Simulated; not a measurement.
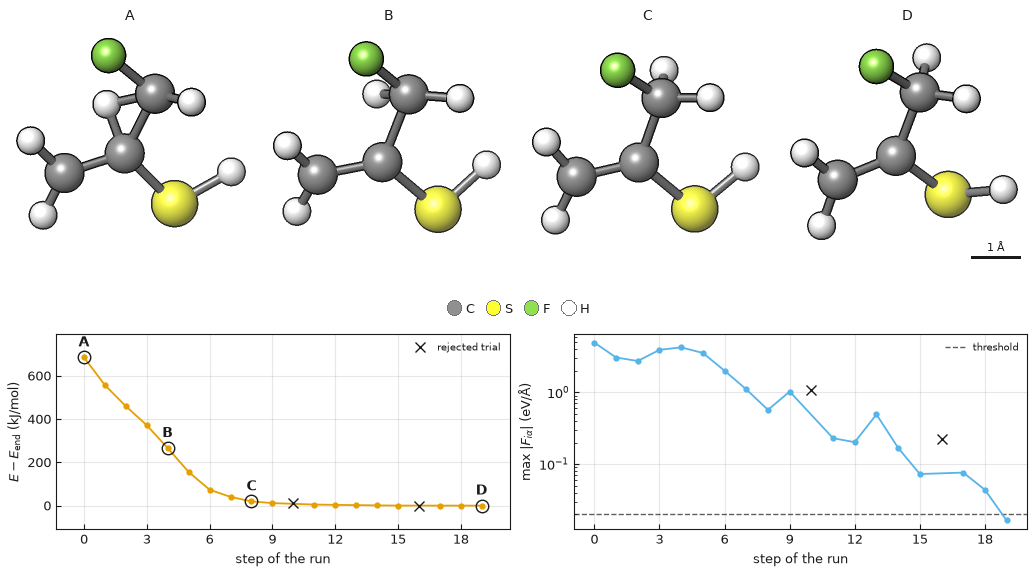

Frames of a relaxation of C3H5FS, marked on the history of the run. Style: ball-and-stick. Shown at a tilt.

The run was meant to prepare an end point of a later path (hydrogen shift) calculation, from a guessed geometry; whether the relaxed structure still is that end point isn't judged here.

These are results of RKS B3LYP-D4/6-31G*, not measurements. Set-up: no spin polarisation; force threshold 0.02 eV/Å; at most 50 steps.

### Describe the path.

Over 17 accepted moves (19 points after the start) the energy falls by 684.5 kJ/mol. Largest force component: 4.9 eV/Å at the start, 0.016 eV/Å at the end. The line search rejected the trial steps at points 10, 16 of the run, counted from 0. An H atom moves most after the best rigid fit: 1.37 Å. Largest moves by element: H 1.37 Å, F 0.38 Å, S 0.35 Å, C 0.26 Å. Some distances before and after: C–H 1.090 → 2.149 Å, C–H 1.022 → 1.100 Å, C–S 1.722 → 1.790 Å, C–H 1.135 → 1.085 Å. Bonds break, among them: C–H (1.09 → 2.15 Å). Bond angles that change, for instance: C–C–H 46.5° → 110.3°, H–C–H 152.5° → 107.9°, F–C–H 71.0° → 108.7°. Among other motions, groups turn about C–S by about 45°. Cost: 61 s on 2 threads of Intel(R) Xeon(R) Platinum 8259CL CPU @ 2.50GHz (Skylake/Cascade Lake) (shared host), peak memory 0.2 GiB. From step 0 to 4: an H atom moves most (0.68 Å), energy −418.9 kJ/mol. From step 4 to 8: an H atom moves most (0.75 Å), energy −246.1 kJ/mol. From step 8 to 19: an H atom moves most (0.61 Å), energy −19.5 kJ/mol.
